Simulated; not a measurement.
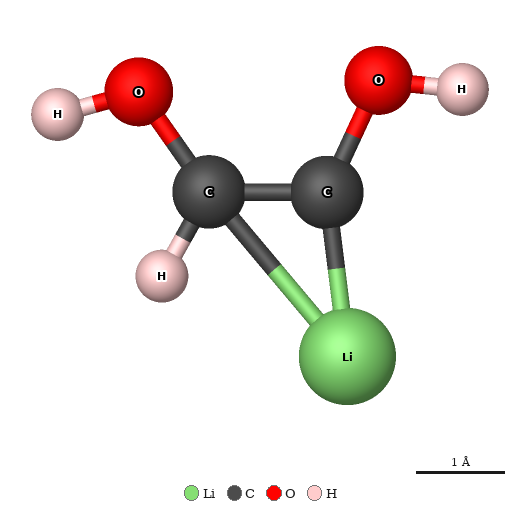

This is the input geometry for a relaxation of C2H3LiO2. A ball-and-stick model, seen face on.

The run was meant to prepare an end point of a later path (hydrogen shift) calculation, from a guessed geometry; whether the relaxed structure still is that end point isn't judged here.

Level of theory: RKS BHLYP/6-31G* in the program.

The input:
```yaml
crystal:
  periodic: [false, false, false]
  atoms:
    - { symbol: Li, position_ang: [-0.22605, -2.1713, 0.72126] }
    - { symbol: C, position_ang: [-0.61157, -0.37414, 0.32259] }
    - { symbol: O, position_ang: [-1.54119, 0.67906, 0.34511] }
    - { symbol: C, position_ang: [0.58552, -0.05056, -0.19045] }
    - { symbol: O, position_ang: [0.94217, 1.20309, -0.67733] }
    - { symbol: H, position_ang: [-2.36188, 0.35605, 0.72019] }
    - { symbol: H, position_ang: [1.36819, -0.81993, -0.24197] }
    - { symbol: H, position_ang: [1.84481, 1.17775, -0.99941] }
basis:
  gaussian: { orbitals: "6-31G*" }
hamiltonian:
  xc: { name: BHLYP }
relax:
  f_tol: 0.02
  max_steps: 50
```

Run as
```bash
dft run input.yaml --threads 1 --pin off --max-ram 2048MiB --backend cpu --events-out ev --progress --plain --runs-dir out
```

> Predict the outcome.

H8 moves most after the best rigid fit: 1.35 Å. By element the largest moves are H 1.35 Å, O 0.47 Å, C 0.25 Å, Li 0.07 Å. Among the contacts that change: Li1–H7 2.301 → 2.143 Å, Li1–C4 2.447 → 2.293 Å, C4–O5 1.391 → 1.367 Å, C2–O3 1.405 → 1.386 Å. Bond angles that change, for instance: Li1–C2–O3 148.1° → 159.3°, Li1–C2–C4 97.4° → 89.1°, Li1–C4–C2 49.7° → 55.0°. The energy falls by 36.9 kJ/mol in 30 accepted moves (36 points after the start). The largest force component goes from 1.1 to 0.013 eV/Å. The line search rejected the trial steps at points 7, 11, 14, 17, 25, 29 of the run, counted from 0. The forces were under the threshold at step 8 (counted from 0), but the run went on from there.

The structure at the end:

```xyz
8

Li   -0.1633   -2.1789    0.6993
C    -0.5291   -0.3811    0.2975
O    -1.2356    0.8071    0.1953
C     0.7231   -0.2551   -0.1782
O     1.2811    0.8753   -0.7069
H    -2.1092    0.6595    0.5448
H     1.4414   -1.0706   -0.1896
H     0.5917    1.5437   -0.6623
```

After the run, drawn alike:

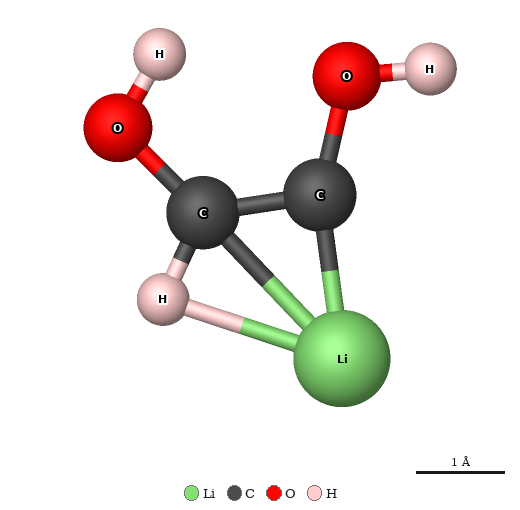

Time and hardware: the BHLYP/6-31G* relaxation behind this (8 atoms in its input) took 2.4 min on one thread of Intel Xeon at 2.7 GHz, with a peak memory of 0.16 GiB. The host was shared, and the program was a development build.
